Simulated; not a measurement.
C$_{8}$H$_{18}$GeO$_{2}$

```yaml
atoms:
  - { symbol: C, position_ang: [-0.0142, 1.5110, 3.2099] }
  - { symbol: C, position_ang: [-0.6275, 1.8423, 1.8560] }
  - { symbol: C, position_ang: [-0.0238, 3.1310, 1.3111] }
  - { symbol: C, position_ang: [-2.1387, 1.9850, 1.9809] }
  - { symbol: O, position_ang: [-0.3821, 0.7268, 1.0131] }
  - { symbol: Ge, position_ang: [0.4049, 0.6965, -0.5855] }
  - { symbol: O, position_ang: [0.1811, -1.0658, -0.7277] }
  - { symbol: C, position_ang: [0.5755, -1.9240, -1.7873] }
  - { symbol: C, position_ang: [-0.6775, -2.6558, -2.2494] }
  - { symbol: C, position_ang: [1.5817, -2.9112, -1.2103] }
  - { symbol: C, position_ang: [1.1971, -1.1660, -2.9539] }
  - { symbol: H, position_ang: [-0.2210, 2.2990, 3.9383] }
  - { symbol: H, position_ang: [1.0686, 1.3987, 3.1177] }
  - { symbol: H, position_ang: [-0.4241, 0.5709, 3.5832] }
  - { symbol: H, position_ang: [-0.2218, 3.9593, 1.9953] }
  - { symbol: H, position_ang: [-0.4513, 3.3902, 0.3384] }
  - { symbol: H, position_ang: [1.0602, 3.0409, 1.1969] }
  - { symbol: H, position_ang: [-2.4019, 2.7835, 2.6790] }
  - { symbol: H, position_ang: [-2.5795, 2.2164, 1.0082] }
  - { symbol: H, position_ang: [-2.5719, 1.0492, 2.3384] }
  - { symbol: H, position_ang: [-0.4408, -3.3900, -3.0234] }
  - { symbol: H, position_ang: [-1.4029, -1.9462, -2.6542] }
  - { symbol: H, position_ang: [-1.1389, -3.1714, -1.4053] }
  - { symbol: H, position_ang: [2.4774, -2.3850, -0.8716] }
  - { symbol: H, position_ang: [1.1453, -3.4287, -0.3542] }
  - { symbol: H, position_ang: [1.8770, -3.6529, -1.9565] }
  - { symbol: H, position_ang: [0.4942, -0.4400, -3.3724] }
  - { symbol: H, position_ang: [2.0994, -0.6311, -2.6444] }
  - { symbol: H, position_ang: [1.4758, -1.8607, -3.7496] }
```

Geometry: PBE0-D4/def2-TZVP.

Method: RKS PBE0-D4/def2-TZVPP.

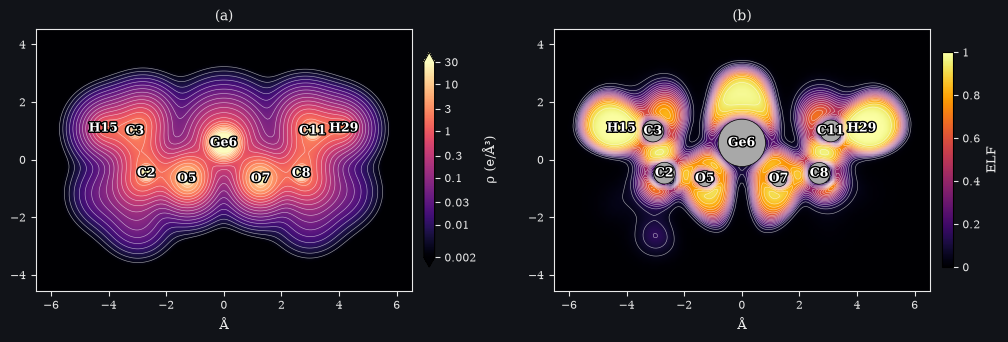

Figure 1. (a) total electron density; (b) ELF on the plane of atoms C8, C11 and H29. Grey discs cover the atomic cores in the ELF map.

What does the map show?

The plane passes through C, O, Ge and H nuclei. C–O (1.42 Å): ρ at the midpoint is about 2 e/Å³, with its minimum of 1.7 e/Å³ about 0.5 Å from C; the ELF peaks at about 0.85 between the atoms, as expected for a polar covalent bond. C–C (1.52 Å): ρ at the midpoint is about 1.7 e/Å³; the ELF peaks at about 0.95 between the atoms (a shared electron pair). Ge–O (1.78 Å): ρ is about 0.96 e/Å³ halfway; the ELF peaks at about 0.85 in the valence shell of O, 0.6 Å from its nucleus, and is about 0.30 at the midpoint. C–H (1.09 Å): ρ at the midpoint is about 2 e/Å³; the ELF climbs to about 1 towards the hydrogen, as it does in any bond to H: a covalent bond by its length. The ELF also peaks beside O7 and O5, away from the bonds: lone-pair regions.

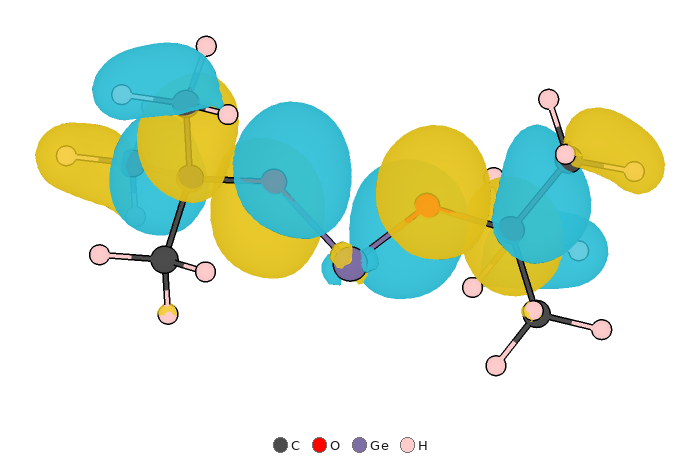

Figure 2. The HOMO−1 at ±0.06 Å⁻³ᐟ² (yellow and cyan are the two phases), seen at a tilt.

Where does this orbital lie, and at what energy?

It lies mainly on O7 (about 30 %) and O5 (about 30 %). Its energy is −7.51 eV.

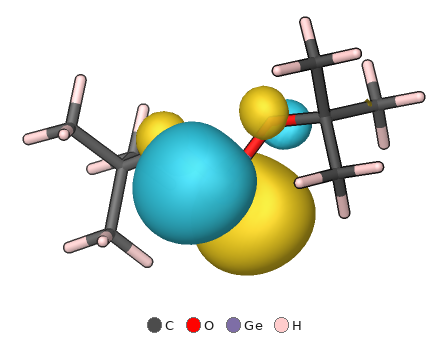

Figure 3. One frontier orbital at ±0.1 Å⁻³ᐟ² (yellow and cyan are the two phases), seen at a tilt.

Which orbital is it: HOMO or LUMO?

The LUMO, at −1.31 eV. It lies mainly on Ge6 (about 75 %), O5 (about 10 %) and O7 (about 10 %).

Timing: the PBE0-D4/def2-TZVPP single point behind this (29 atoms in its input) took 2.6 s (wall time) on one NVIDIA H100 GPU, with 11 threads of AMD EPYC 7R13. The command was `dft run in.yaml --threads 11 --pin off --events-out ev --progress --plain --max-ram 174080MiB --backend cuda --devices 0, --max-vram 75GiB`. The host was shared, and the program was a development build.
